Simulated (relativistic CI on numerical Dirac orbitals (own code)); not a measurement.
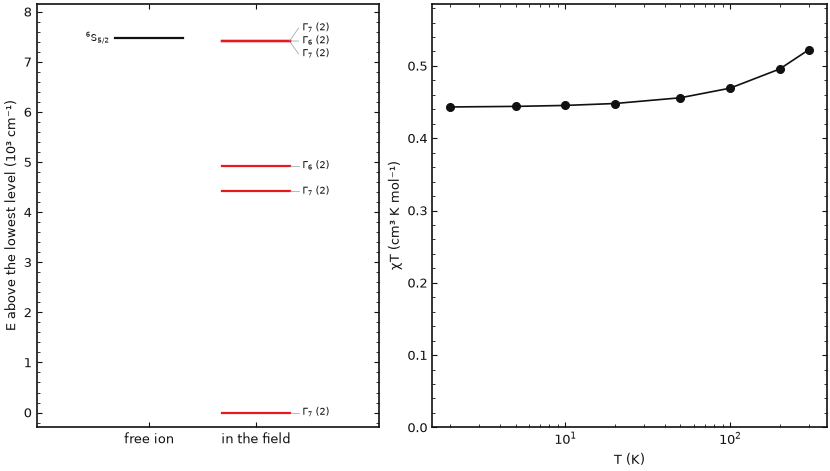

Fe³⁺ (3d⁵) in a field of D4h symmetry with 10Dq = 29,150, Ds = 1,760, Dt = 10 cm⁻¹. Labels give the double-group representation and, in brackets, the degeneracy; the lowest 6 of 126 levels are drawn. Level of the calculation: Dirac CI, KLI exchange-only orbitals, Breit term, model QED, valence Slater integrals scaled by 0.85. One open-shell configuration in a parametric field without covalency; powder susceptibility by Van Vleck's formula.

### Describe the ground state and the magnetism.

The free ion's lowest level is ⁶S₅/₂. The ground level is Γ₇, a Kramers doublet, with total spin S = 0.51 (from expectation values); its principal g values, for an effective spin of 1/2, are 1.84, 2.32 and 2.32. The next level lies at 4,410 cm⁻¹ (Γ₇). The field lowers the ground state by 7,480 cm⁻¹ against the free ion. χT is 0.443 cm³ K mol⁻¹ at 2 K, 0.456 at 50 K and 0.522 at 300 K, an effective moment of 2.04 μB at room temperature.
